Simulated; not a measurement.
**Molecular dynamics, with input and output: ZrN$_{2}$H$_{5}$OF (part 1 of 5)**

System: ZrN$_{2}$H$_{5}$OF.
Method: RKS B3LYP/def2-SVP.

It belongs to a series of runs on one base structure; here: dynamics from the last frame of an earlier run. Figures and captions count atoms from 1; the log counts them from 0 in places.

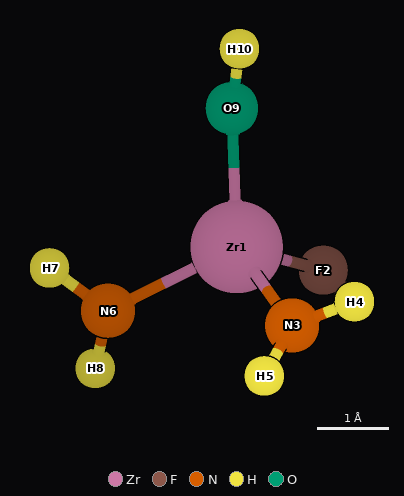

Fig. 1: The structure as given in the input (ball-and-stick view, seen at a tilt; atoms are numbered from 1 in the order of the input). Sticks mark near contacts.

**The input**
```yaml
crystal:
  periodic: [false, false, false]
  atoms:
    - { symbol: Zr, position_ang: [-0.010884, 0.066713, 0.094519] }
    - { symbol: F, position_ang: [0.261955, 0.160677, 2.019748] }
    - { symbol: "N", position_ang: [1.88902, 0.120133, -0.663147] }
    - { symbol: H, position_ang: [2.445419, -0.702249, -0.473513] }
    - { symbol: H, position_ang: [2.36134, 0.70483, -1.384198] }
    - { symbol: "N", position_ang: [-0.80506, 1.787652, -0.682886] }
    - { symbol: H, position_ang: [-1.665504, 1.690923, -1.235128] }
    - { symbol: H, position_ang: [-0.73446, 2.716443, -0.264452] }
    - { symbol: O, position_ang: [-1.14448, -1.52758, -0.124694] }
    - { symbol: H, position_ang: [-1.355547, -2.393807, -0.455961] }
basis:
  gaussian: { orbitals: def2-SVP }
hamiltonian:
  xc: b3lyp
md:
  timestep: 0.25
  n_steps: 150
  ensemble: nve
  temperature: 700.0
  initial_velocities: maxwell_boltzmann
  seed: 610254
```

Hardware: 2 threads of Intel Xeon (Granite Rapids), 64 GiB of memory available, shared host.

Launch command:
```bash
dft run input.yaml --threads 2 --pin off --max-ram 3072MiB --backend cpu --events-out ev --progress --plain --runs-dir out
```

**The program's output**
```
Engine: dft, x86_64-unknown-linux-gnu
Functional definition: B3LYP
  parameter a0 = 0.2
  parameter ax = 0.72
  parameter ac = 0.81
  exchange = (1 - a0 - ax)*slater_x + ax*b88_x + a0*exact_x
  correlation = (1 - ac)*vwn_rpa_c + ac*lyp_c
1225 factors; integrals over basis functions are off by at most 3.3e-4 eV
mean field evaluation 1: about -9085.4162 eV, gradient 1.0e2 eV
mean field evaluation 2: about -8987.3861 eV, gradient 2.3e2 eV
mean field evaluation 4: about -9106.0957 eV, gradient 9.2e0 eV
mean field evaluation 8: about -9106.3160 eV, gradient 5.5e-1 eV
mean field evaluation 16: about -9106.3166 eV, gradient 7.9e-5 eV
mean field -9106.31659513 eV, -334.6509623881 hartree, gradient 7.9e-5 eV, S^2 0.000000; 0 other end points of the search recorded, 0 dependent functions left out
the calculation of the forces begins
reference -9106.31694710 eV, -334.6509753226 hartree; 24, 24 occupied and 88, 88 virtual orbitals, 1225 factors
md step     0: t =     0.00 fs  T =   700.0 K  F+E_penalty+E_count = -9106.31659513 eV  E_kin = 0.723856 eV  conserved = -9105.59273914 eV  (28 SCF iters)
these checks for a lower state are left out or cut short: starts, cluster_reference, orbital_swaps, neighbouring_geometries, increment
1225 factors; integrals over basis functions are off by at most 3.1e-4 eV
mean field -9106.31691078 eV, -334.6509739879 hartree, gradient 2.4e-5 eV, S^2 0.000000; 0 other end points of the search recorded, 0 dependent functions left out
the calculation of the forces begins
reference -9106.31726278 eV, -334.6509869237 hartree; 24, 24 occupied and 88, 88 virtual orbitals, 1225 factors
md step     1: t =     0.25 fs  T =   700.3 K  F+E_penalty+E_count = -9106.31691078 eV  E_kin = 0.724197 eV  conserved = -9105.59271364 eV  (32 SCF iters)
[... from here on the SCF iterations and repeated set-up lines of each step are left out, up to the last step ...]
md step     2: t =     0.50 fs  T =   692.0 K  F+E_penalty+E_count = -9106.30819215 eV  E_kin = 0.715564 eV  conserved = -9105.59262806 eV  (32 SCF iters)
md step     3: t =     0.75 fs  T =   676.2 K  F+E_penalty+E_count = -9106.29175216 eV  E_kin = 0.699259 eV  conserved = -9105.59249274 eV  (32 SCF iters)
md step     4: t =     1.00 fs  T =   655.0 K  F+E_penalty+E_count = -9106.26969534 eV  E_kin = 0.677372 eV  conserved = -9105.59232307 eV  (32 SCF iters)
md step     5: t =     1.25 fs  T =   631.0 K  F+E_penalty+E_count = -9106.24467505 eV  E_kin = 0.652537 eV  conserved = -9105.59213819 eV  (32 SCF iters)
md step     6: t =     1.50 fs  T =   606.9 K  F+E_penalty+E_count = -9106.21958954 eV  E_kin = 0.627630 eV  conserved = -9105.59195954 eV  (32 SCF iters)
md step     7: t =     1.75 fs  T =   585.5 K  F+E_penalty+E_count = -9106.19724211 eV  E_kin = 0.605433 eV  conserved = -9105.59180876 eV  (32 SCF iters)
md step     8: t =     2.00 fs  T =   568.9 K  F+E_penalty+E_count = -9106.18000240 eV  E_kin = 0.588298 eV  conserved = -9105.59170428 eV  (32 SCF iters)
md step     9: t =     2.25 fs  T =   558.8 K  F+E_penalty+E_count = -9106.16951894 eV  E_kin = 0.577861 eV  conserved = -9105.59165805 eV  (32 SCF iters)
md step    10: t =     2.50 fs  T =   555.9 K  F+E_penalty+E_count = -9106.16653246 eV  E_kin = 0.574859 eV  conserved = -9105.59167314 eV  (32 SCF iters)
md step    11: t =     2.75 fs  T =   560.0 K  F+E_penalty+E_count = -9106.17082528 eV  E_kin = 0.579082 eV  conserved = -9105.59174360 eV  (32 SCF iters)
md step    12: t =     3.00 fs  T =   570.0 K  F+E_penalty+E_count = -9106.18131201 eV  E_kin = 0.589456 eV  conserved = -9105.59185577 eV  (32 SCF iters)
md step    13: t =     3.25 fs  T =   584.3 K  F+E_penalty+E_count = -9106.19624673 eV  E_kin = 0.604255 eV  conserved = -9105.59199186 eV  (32 SCF iters)
md step    14: t =     3.50 fs  T =   600.9 K  F+E_penalty+E_count = -9106.21349585 eV  E_kin = 0.621362 eV  conserved = -9105.59213399 eV  (32 SCF iters)
md step    15: t =     3.75 fs  T =   617.5 K  F+E_penalty+E_count = -9106.23081858 eV  E_kin = 0.638552 eV  conserved = -9105.59226678 eV  (32 SCF iters)
md step    16: t =     4.00 fs  T =   632.2 K  F+E_penalty+E_count = -9106.24610964 eV  E_kin = 0.653730 eV  conserved = -9105.59237929 eV  (32 SCF iters)
md step    17: t =     4.25 fs  T =   643.2 K  F+E_penalty+E_count = -9106.25757740 eV  E_kin = 0.665112 eV  conserved = -9105.59246509 eV  (29 SCF iters)
md step    18: t =     4.50 fs  T =   649.2 K  F+E_penalty+E_count = -9106.26385456 eV  E_kin = 0.671333 eV  conserved = -9105.59252108 eV  (32 SCF iters)
md step    19: t =     4.75 fs  T =   649.4 K  F+E_penalty+E_count = -9106.26405569 eV  E_kin = 0.671510 eV  conserved = -9105.59254616 eV  (32 SCF iters)
md step    20: t =     5.00 fs  T =   643.3 K  F+E_penalty+E_count = -9106.25780138 eV  E_kin = 0.665261 eV  conserved = -9105.59253992 eV  (32 SCF iters)
md step    21: t =     5.25 fs  T =   631.2 K  F+E_penalty+E_count = -9106.24522739 eV  E_kin = 0.652725 eV  conserved = -9105.59250229 eV  (32 SCF iters)
md step    22: t =     5.50 fs  T =   613.6 K  F+E_penalty+E_count = -9106.22698572 eV  E_kin = 0.634552 eV  conserved = -9105.59243349 eV  (32 SCF iters)
md step    23: t =     5.75 fs  T =   591.7 K  F+E_penalty+E_count = -9106.20423448 eV  E_kin = 0.611899 eV  conserved = -9105.59233539 eV  (32 SCF iters)
md step    24: t =     6.00 fs  T =   567.1 K  F+E_penalty+E_count = -9106.17859927 eV  E_kin = 0.586386 eV  conserved = -9105.59221290 eV  (32 SCF iters)
md step    25: t =     6.25 fs  T =   541.6 K  F+E_penalty+E_count = -9106.15208617 eV  E_kin = 0.560011 eV  conserved = -9105.59207513 eV  (32 SCF iters)
md step    26: t =     6.50 fs  T =   517.4 K  F+E_penalty+E_count = -9106.12692958 eV  E_kin = 0.534994 eV  conserved = -9105.59193565 eV  (32 SCF iters)
md step    27: t =     6.75 fs  T =   496.6 K  F+E_penalty+E_count = -9106.10537340 eV  E_kin = 0.513562 eV  conserved = -9105.59181130 eV  (32 SCF iters)
md step    28: t =     7.00 fs  T =   481.3 K  F+E_penalty+E_count = -9106.08940515 eV  E_kin = 0.497686 eV  conserved = -9105.59171935 eV  (32 SCF iters)
md step    29: t =     7.25 fs  T =   472.7 K  F+E_penalty+E_count = -9106.08048457 eV  E_kin = 0.488810 eV  conserved = -9105.59167433 eV  (32 SCF iters)
md step    30: t =     7.50 fs  T =   471.6 K  F+E_penalty+E_count = -9106.07931876 eV  E_kin = 0.487634 eV  conserved = -9105.59168477 eV  (32 SCF iters)
md step    31: t =     7.75 fs  T =   477.7 K  F+E_penalty+E_count = -9106.08573224 eV  E_kin = 0.493981 eV  conserved = -9105.59175082 eV  (32 SCF iters)
md step    32: t =     8.00 fs  T =   490.1 K  F+E_penalty+E_count = -9106.09866349 eV  E_kin = 0.506799 eV  conserved = -9105.59186464 eV  (32 SCF iters)
md step    33: t =     8.25 fs  T =   507.0 K  F+E_penalty+E_count = -9106.11628864 eV  E_kin = 0.524277 eV  conserved = -9105.59201168 eV  (32 SCF iters)
md step    34: t =     8.50 fs  T =   526.1 K  F+E_penalty+E_count = -9106.13625009 eV  E_kin = 0.544077 eV  conserved = -9105.59217338 eV  (32 SCF iters)
md step    35: t =     8.75 fs  T =   545.0 K  F+E_penalty+E_count = -9106.15594880 eV  E_kin = 0.563619 eV  conserved = -9105.59233021 eV  (32 SCF iters)
md step    36: t =     9.00 fs  T =   561.3 K  F+E_penalty+E_count = -9106.17285411 eV  E_kin = 0.580390 eV  conserved = -9105.59246420 eV  (30 SCF iters)
md step    37: t =     9.25 fs  T =   572.7 K  F+E_penalty+E_count = -9106.18479024 eV  E_kin = 0.592229 eV  conserved = -9105.59256091 eV  (32 SCF iters)
md step    38: t =     9.50 fs  T =   577.9 K  F+E_penalty+E_count = -9106.19016942 eV  E_kin = 0.597559 eV  conserved = -9105.59261029 eV  (32 SCF iters)
md step    39: t =     9.75 fs  T =   575.9 K  F+E_penalty+E_count = -9106.18815470 eV  E_kin = 0.595547 eV  conserved = -9105.59260722 eV  (32 SCF iters)
md step    40: t =    10.00 fs  T =   566.9 K  F+E_penalty+E_count = -9106.17874391 eV  E_kin = 0.586192 eV  conserved = -9105.59255161 eV  (32 SCF iters)
md step    41: t =    10.25 fs  T =   551.5 K  F+E_penalty+E_count = -9106.16277173 eV  E_kin = 0.570323 eV  conserved = -9105.59244852 eV  (32 SCF iters)
md step    42: t =    10.50 fs  T =   531.4 K  F+E_penalty+E_count = -9106.14182830 eV  E_kin = 0.549520 eV  conserved = -9105.59230826 eV  (32 SCF iters)
md step    43: t =    10.75 fs  T =   508.6 K  F+E_penalty+E_count = -9106.11809418 eV  E_kin = 0.525948 eV  conserved = -9105.59214604 eV  (32 SCF iters)
md step    44: t =    11.00 fs  T =   485.6 K  F+E_penalty+E_count = -9106.09409824 eV  E_kin = 0.502117 eV  conserved = -9105.59198095 eV  (32 SCF iters)
md step    45: t =    11.25 fs  T =   464.7 K  F+E_penalty+E_count = -9106.07241685 eV  E_kin = 0.480583 eV  conserved = -9105.59183370 eV  (32 SCF iters)
md step    46: t =    11.50 fs  T =   448.3 K  F+E_penalty+E_count = -9106.05534983 eV  E_kin = 0.463626 eV  conserved = -9105.59172339 eV  (32 SCF iters)
md step    47: t =    11.75 fs  T =   438.0 K  F+E_penalty+E_count = -9106.04462261 eV  E_kin = 0.452959 eV  conserved = -9105.59166405 eV  (26 SCF iters)
md step    48: t =    12.00 fs  T =   434.7 K  F+E_penalty+E_count = -9106.04116798 eV  E_kin = 0.449506 eV  conserved = -9105.59166186 eV  (26 SCF iters)
md step    49: t =    12.25 fs  T =   438.4 K  F+E_penalty+E_count = -9106.04502856 eV  E_kin = 0.453314 eV  conserved = -9105.59171411 eV  (26 SCF iters)
md step    50: t =    12.50 fs  T =   448.3 K  F+E_penalty+E_count = -9106.05539540 eV  E_kin = 0.463585 eV  conserved = -9105.59181045 eV  (26 SCF iters)
md step    51: t =    12.75 fs  T =   463.0 K  F+E_penalty+E_count = -9106.07076496 eV  E_kin = 0.478829 eV  conserved = -9105.59193569 eV  (32 SCF iters)
md step    52: t =    13.00 fs  T =   480.7 K  F+E_penalty+E_count = -9106.08917258 eV  E_kin = 0.497099 eV  conserved = -9105.59207319 eV  (32 SCF iters)
md step    53: t =    13.25 fs  T =   499.2 K  F+E_penalty+E_count = -9106.10845023 eV  E_kin = 0.516242 eV  conserved = -9105.59220833 eV  (32 SCF iters)
md step    54: t =    13.50 fs  T =   516.5 K  F+E_penalty+E_count = -9106.12646138 eV  E_kin = 0.534132 eV  conserved = -9105.59232953 eV  (32 SCF iters)
md step    55: t =    13.75 fs  T =   530.8 K  F+E_penalty+E_count = -9106.14128832 eV  E_kin = 0.548859 eV  conserved = -9105.59242894 eV  (32 SCF iters)
md step    56: t =    14.00 fs  T =   540.4 K  F+E_penalty+E_count = -9106.15136428 eV  E_kin = 0.558863 eV  conserved = -9105.59250160 eV  (29 SCF iters)
md step    57: t =    14.25 fs  T =   544.5 K  F+E_penalty+E_count = -9106.15556103 eV  E_kin = 0.563017 eV  conserved = -9105.59254414 eV  (32 SCF iters)
md step    58: t =    14.50 fs  T =   542.2 K  F+E_penalty+E_count = -9106.15324882 eV  E_kin = 0.560695 eV  conserved = -9105.59255386 eV  (32 SCF iters)
md step    59: t =    14.75 fs  T =   533.6 K  F+E_penalty+E_count = -9106.14434195 eV  E_kin = 0.551814 eV  conserved = -9105.59252842 eV  (32 SCF iters)
md step    60: t =    15.00 fs  T =   519.2 K  F+E_penalty+E_count = -9106.12933309 eV  E_kin = 0.536867 eV  conserved = -9105.59246652 eV  (32 SCF iters)
md step    61: t =    15.25 fs  T =   499.9 K  F+E_penalty+E_count = -9106.10930689 eV  E_kin = 0.516938 eV  conserved = -9105.59236925 eV  (32 SCF iters)
md step    62: t =    15.50 fs  T =   477.4 K  F+E_penalty+E_count = -9106.08591233 eV  E_kin = 0.493671 eV  conserved = -9105.59224170 eV  (32 SCF iters)
md step    63: t =    15.75 fs  T =   453.7 K  F+E_penalty+E_count = -9106.06127120 eV  E_kin = 0.469177 eV  conserved = -9105.59209408 eV  (32 SCF iters)
md step    64: t =    16.00 fs  T =   431.2 K  F+E_penalty+E_count = -9106.03780730 eV  E_kin = 0.445866 eV  conserved = -9105.59194169 eV  (32 SCF iters)
md step    65: t =    16.25 fs  T =   412.1 K  F+E_penalty+E_count = -9106.01799910 eV  E_kin = 0.426196 eV  conserved = -9105.59180325 eV  (26 SCF iters)
md step    66: t =    16.50 fs  T =   398.8 K  F+E_penalty+E_count = -9106.00408152 eV  E_kin = 0.412383 eV  conserved = -9105.59169811 eV  (26 SCF iters)
md step    67: t =    16.75 fs  T =   392.7 K  F+E_penalty+E_count = -9105.99774145 eV  E_kin = 0.406099 eV  conserved = -9105.59164269 eV  (25 SCF iters)
md step    68: t =    17.00 fs  T =   394.8 K  F+E_penalty+E_count = -9105.99986154 eV  E_kin = 0.408214 eV  conserved = -9105.59164729 eV  (25 SCF iters)
md step    69: t =    17.25 fs  T =   404.8 K  F+E_penalty+E_count = -9106.01036046 eV  E_kin = 0.418646 eV  conserved = -9105.59171410 eV  (25 SCF iters)
md step    70: t =    17.50 fs  T =   421.9 K  F+E_penalty+E_count = -9106.02816147 eV  E_kin = 0.436325 eV  conserved = -9105.59183658 eV  (25 SCF iters)
md step    71: t =    17.75 fs  T =   444.2 K  F+E_penalty+E_count = -9106.05129763 eV  E_kin = 0.459297 eV  conserved = -9105.59200049 eV  (32 SCF iters)
md step    72: t =    18.00 fs  T =   469.0 K  F+E_penalty+E_count = -9106.07713897 eV  E_kin = 0.484953 eV  conserved = -9105.59218597 eV  (32 SCF iters)
md step    73: t =    18.25 fs  T =   493.5 K  F+E_penalty+E_count = -9106.10270864 eV  E_kin = 0.510338 eV  conserved = -9105.59237043 eV  (32 SCF iters)
md step    74: t =    18.50 fs  T =   515.0 K  F+E_penalty+E_count = -9106.12504283 eV  E_kin = 0.532511 eV  conserved = -9105.59253145 eV  (32 SCF iters)
md step    75: t =    18.75 fs  T =   530.8 K  F+E_penalty+E_count = -9106.14154724 eV  E_kin = 0.548897 eV  conserved = -9105.59264982 eV  (32 SCF iters)
md step    76: t =    19.00 fs  T =   539.2 K  F+E_penalty+E_count = -9106.15030541 eV  E_kin = 0.557594 eV  conserved = -9105.59271123 eV  (30 SCF iters)
md step    77: t =    19.25 fs  T =   539.2 K  F+E_penalty+E_count = -9106.15030715 eV  E_kin = 0.557599 eV  conserved = -9105.59270788 eV  (32 SCF iters)
md step    78: t =    19.50 fs  T =   530.8 K  F+E_penalty+E_count = -9106.14157399 eV  E_kin = 0.548935 eV  conserved = -9105.59263903 eV  (32 SCF iters)
md step    79: t =    19.75 fs  T =   515.1 K  F+E_penalty+E_count = -9106.12517051 eV  E_kin = 0.532659 eV  conserved = -9105.59251137 eV  (32 SCF iters)
md step    80: t =    20.00 fs  T =   493.9 K  F+E_penalty+E_count = -9106.10309652 eV  E_kin = 0.510758 eV  conserved = -9105.59233881 eV  (32 SCF iters)
md step    81: t =    20.25 fs  T =   469.9 K  F+E_penalty+E_count = -9106.07806367 eV  E_kin = 0.485922 eV  conserved = -9105.59214187 eV  (32 SCF iters)
md step    82: t =    20.50 fs  T =   446.0 K  F+E_penalty+E_count = -9106.05317053 eV  E_kin = 0.461225 eV  conserved = -9105.59194525 eV  (32 SCF iters)
md step    83: t =    20.75 fs  T =   425.2 K  F+E_penalty+E_count = -9106.03151027 eV  E_kin = 0.439735 eV  conserved = -9105.59177503 eV  (25 SCF iters)
md step    84: t =    21.00 fs  T =   410.1 K  F+E_penalty+E_count = -9106.01576183 eV  E_kin = 0.424108 eV  conserved = -9105.59165407 eV  (25 SCF iters)
md step    85: t =    21.25 fs  T =   402.5 K  F+E_penalty+E_count = -9106.00783216 eV  E_kin = 0.416234 eV  conserved = -9105.59159773 eV  (25 SCF iters)
md step    86: t =    21.50 fs  T =   403.3 K  F+E_penalty+E_count = -9106.00861529 eV  E_kin = 0.417004 eV  conserved = -9105.59161120 eV  (25 SCF iters)
md step    87: t =    21.75 fs  T =   412.2 K  F+E_penalty+E_count = -9106.01791060 eV  E_kin = 0.426223 eV  conserved = -9105.59168809 eV  (25 SCF iters)
md step    88: t =    22.00 fs  T =   428.1 K  F+E_penalty+E_count = -9106.03451164 eV  E_kin = 0.442698 eV  conserved = -9105.59181398 eV  (25 SCF iters)
md step    89: t =    22.25 fs  T =   449.2 K  F+E_penalty+E_count = -9106.05642932 eV  E_kin = 0.464460 eV  conserved = -9105.59196934 eV  (26 SCF iters)
md step    90: t =    22.50 fs  T =   472.9 K  F+E_penalty+E_count = -9106.08119519 eV  E_kin = 0.489061 eV  conserved = -9105.59213391 eV  (26 SCF iters)
md step    91: t =    22.75 fs  T =   497.0 K  F+E_penalty+E_count = -9106.10618014 eV  E_kin = 0.513890 eV  conserved = -9105.59228997 eV  (32 SCF iters)
md step    92: t =    23.00 fs  T =   518.8 K  F+E_penalty+E_count = -9106.12887905 eV  E_kin = 0.536455 eV  conserved = -9105.59242414 eV  (32 SCF iters)
md step    93: t =    23.25 fs  T =   536.3 K  F+E_penalty+E_count = -9106.14713397 eV  E_kin = 0.554608 eV  conserved = -9105.59252636 eV  (32 SCF iters)
md step    94: t =    23.50 fs  T =   548.0 K  F+E_penalty+E_count = -9106.15929606 eV  E_kin = 0.566705 eV  conserved = -9105.59259072 eV  (32 SCF iters)
md step    95: t =    23.75 fs  T =   552.9 K  F+E_penalty+E_count = -9106.16433070 eV  E_kin = 0.571717 eV  conserved = -9105.59261344 eV  (32 SCF iters)
md step    96: t =    24.00 fs  T =   550.5 K  F+E_penalty+E_count = -9106.16188095 eV  E_kin = 0.569288 eV  conserved = -9105.59259305 eV  (32 SCF iters)
md step    97: t =    24.25 fs  T =   541.3 K  F+E_penalty+E_count = -9106.15229187 eV  E_kin = 0.559761 eV  conserved = -9105.59253061 eV  (28 SCF iters)
md step    98: t =    24.50 fs  T =   526.2 K  F+E_penalty+E_count = -9106.13659025 eV  E_kin = 0.544160 eV  conserved = -9105.59243058 eV  (32 SCF iters)
md step    99: t =    24.75 fs  T =   506.8 K  F+E_penalty+E_count = -9106.11640766 eV  E_kin = 0.524106 eV  conserved = -9105.59230136 eV  (32 SCF iters)
md step   100: t =    25.00 fs  T =   485.1 K  F+E_penalty+E_count = -9106.09383762 eV  E_kin = 0.501682 eV  conserved = -9105.59215594 eV  (32 SCF iters)
md step   101: t =    25.25 fs  T =   463.4 K  F+E_penalty+E_count = -9106.07122643 eV  E_kin = 0.479216 eV  conserved = -9105.59201034 eV  (32 SCF iters)
md step   102: t =    25.50 fs  T =   443.9 K  F+E_penalty+E_count = -9106.05091713 eV  E_kin = 0.459036 eV  conserved = -9105.59188140 eV  (26 SCF iters)
```

Time and hardware: the B3LYP/def2-SVP dynamics run behind this (10 atoms in its input) took 4.8 min of wall time on 2 threads of Intel Xeon 6975P-C (Granite Rapids). The machine was shared, and the program was a development build.
